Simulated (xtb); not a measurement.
**Energy and gradient calculation, with input and output: C2H6AlF**

C2H6AlF, computed with GFN-FF (xtb 6.7.1).

The geometry was optimised with GFN2-xTB.

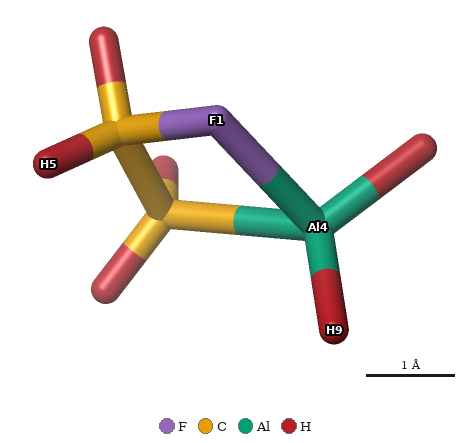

Fig. 1: The structure (stick view, seen at a tilt; atoms are numbered from 1 in the order of the input). Sticks mark near contacts. Bond lengths as drawn: Al–C 2.05 Å, Al–F 1.95 Å, Al–H 1.55 Å, C–C 1.51 Å, C–F 1.48 Å and C–H 1.09 Å.

The input (geom.xyz):
```
10

F     -0.86319300     0.87515800    -0.70322600
C     -0.39903500     0.77001700     0.69508500
C      0.51482000    -0.42959500     0.72069500
Al     0.17931600    -0.66524300    -1.28987600
H      0.07449000     1.73354300     0.87541600
H     -1.32522000     0.68031700     1.26037100
H      1.50509200    -0.14165200     1.08198600
H      0.13520200    -1.17785600     1.42164800
H      1.17459100    -0.04180700    -2.29734600
H     -0.91286100    -1.65408200    -1.76165400
```

File detailed.inp:
```
$chrg 0
$spin 0
$end
```

Hardware: 1 thread of Arm Neoverse V1, 24 GiB of memory available, shared host.

Launched with:
```bash
xtb geom.xyz --gfnff -I detailed.inp --grad > out.txt 2> xtb.err
```

The program's output:
```
* xtb version 6.7.1
   ID    Z sym.   atoms
    1    9 F      1
    2    6 C      2, 3
    3   13 Al     4
    4    1 H      5-10

           -------------------------------------------------
          |                Calculation Setup                |
           -------------------------------------------------

          program call               : xtb geom.xyz --gfnff -I detailed.inp --grad
          coordinate file            : geom.xyz
          omp threads                :                     1

molecular fragmentation (1/2 indicates fragments):
1111121112
# atoms in fragment 1/2:     8     2
 fragment masses (1/2) :       74.03        2.02
CMA distance (Bohr)    :   2.193
constraining FC (au)   :  0.0500

          ==================== Thresholds ====================
          CN  :   150.00000
          rep :   500.00000
          disp:  2500.00000
          HB1 :   250.00000
          HB2 :   450.00000

          Pauling EN used:
          Z : 1  EN :  2.20
          Z : 6  EN :  2.55
          Z : 9  EN :  3.98
          Z :13  EN :  1.61
          electric field strengths (au): 0.000

           -------------------------------------------------
          |           Force Field Initialization            |
           -------------------------------------------------

          distances ...
          ----------------------------------------
          generating topology and atomic info file ...
          pair mat ...
          computing topology distances matrix with Floyd-Warshall algo ...
          making topology EEQ charges ...
          #fragments for EEQ constrain: 1
          ----------------------------------------
          generating topology and atomic info file ...
          pair mat ...
          computing topology distances matrix with Floyd-Warshall algo ...
          making topology EEQ charges ...
          #fragments for EEQ constrain: 1
          rings ...
          # BATM   42
          # H in HB   2

  atom   neighbors  erfCN metchar sp-hybrid imet pi  qest     coordinates
    1  F       2    1.88   0.00         1    0    0  -0.352   -1.631198    1.653809   -1.328905
    2  C       4    3.74   0.00         3    0    0   0.070   -0.754067    1.455121    1.313520
    3  C       4    3.47   0.00         3    0    0  -0.072    0.972869   -0.811817    1.361916
    4  Al      4    3.71   0.21         3    1    0   0.194    0.338858   -1.257127   -2.437512
    5  H       1    0.97   0.00         0    0    0   0.037    0.140766    3.275921    1.654296
    6  H       1    0.97   0.00         0    0    0   0.037   -2.504303    1.285613    2.381756
    7  H       1    0.97   0.00         0    0    0   0.039    2.844212   -0.267683    2.044657
    8  H       1    0.97   0.00         0    0    0   0.039    0.255495   -2.225825    2.686525
    9  H       1    0.96   0.01         0    0    0   0.004    2.219655   -0.079004   -4.341355
   10  H       1    0.96   0.01         0    0    0   0.004   -1.725057   -3.125762   -3.329044

          #atoms :   10
          #bonds :   10
          #angl  :   19
          #tors  :   21
          #nmol  :   1
          #optfrag :   1
           -------------------------------------------------
          |                   G F N - F F                   |
          |          A general generic force-field          |
          |                  Version 1.0.3                  |
           -------------------------------------------------
          Number of HB bonds (bound hydrogen)     0
          Number of HB bonds (unbound hydrogen)   0
          Number of XB bonds                      0

 E+G (total)                   0 d,  0 h,  0 min,  0.000 sec
 distance/D3 list               ...        0 min,  0.000 sec (  1.202%)
 non bonded repulsion           ...        0 min,  0.000 sec (  6.384%)
 dCN                            ...        0 min,  0.000 sec (  3.734%)
 EEQ energy and q               ...        0 min,  0.000 sec ( 15.281%)
 D3                             ...        0 min,  0.000 sec (  9.801%)
 EEQ gradient                   ...        0 min,  0.000 sec (  2.567%)
 bonds                          ...        0 min,  0.000 sec (  8.570%)
 bend and torsion               ...        0 min,  0.000 sec ( 24.885%)
 bonded ATM                     ...        0 min,  0.000 sec (  3.953%)
 HB/XB (incl list setup)        ...        0 min,  0.000 sec ( 14.136%)

         :::::::::::::::::::::::::::::::::::::::::::::::::::::
         ::                     SUMMARY                     ::
         :::::::::::::::::::::::::::::::::::::::::::::::::::::
         :: total energy              -1.079663471069 Eh    ::
         :: gradient norm              0.062121325399 Eh/a0 ::
         ::.................................................::
         :: bond energy               -1.113909008950 Eh    ::
         :: angle energy               0.006211067742 Eh    ::
         :: torsion energy             0.003910321669 Eh    ::
         :: repulsion energy           0.054467333378 Eh    ::
         :: electrostat energy        -0.026780416443 Eh    ::
         :: dispersion energy         -0.003558571453 Eh    ::
         :: HB energy                  0.000000000000 Eh    ::
         :: XB energy                  0.000000000000 Eh    ::
         :: bonded atm energy         -0.000004197013 Eh    ::
         :: external energy            0.000000000000 Eh    ::
         :: add. restraining           0.000000000000 Eh    ::
         :: total charge              -0.000000000000 e     ::
         :::::::::::::::::::::::::::::::::::::::::::::::::::::

           -------------------------------------------------
          |                Property Printout                |
           -------------------------------------------------

molecular dipole:
                 x           y           z       tot (Debye)
 q only:        0.464      -0.509       0.251       1.863

           -------------------------------------------------
          | TOTAL ENERGY               -1.079663471069 Eh   |
          | GRADIENT NORM               0.062121325399 Eh/α |
           -------------------------------------------------
########################################################################
[WARNING] Runtime exception occurred
-1- gfnff_setup: Could not read topology file.
########################################################################

------------------------------------------------------------------------
------------------------------------------------------------------------
 total:
 *  cpu-time:     0 d,  0 h,  0 min,  0.003 sec
 * ratio c/w:     0.964 speedup
 SCF:
 *  cpu-time:     0 d,  0 h,  0 min,  0.000 sec
 * ratio c/w:     0.999 speedup
```

Results in brief:

| quantity | value |
| --- | --- |
| outcome | converged |
| total energy | −1.079663 hartree |
| dispersion energy | −0.003559 hartree |
| largest force | 2.404 eV/Å |
| dipole moment | 1.86 D |
| peak memory | 0.073 GiB |
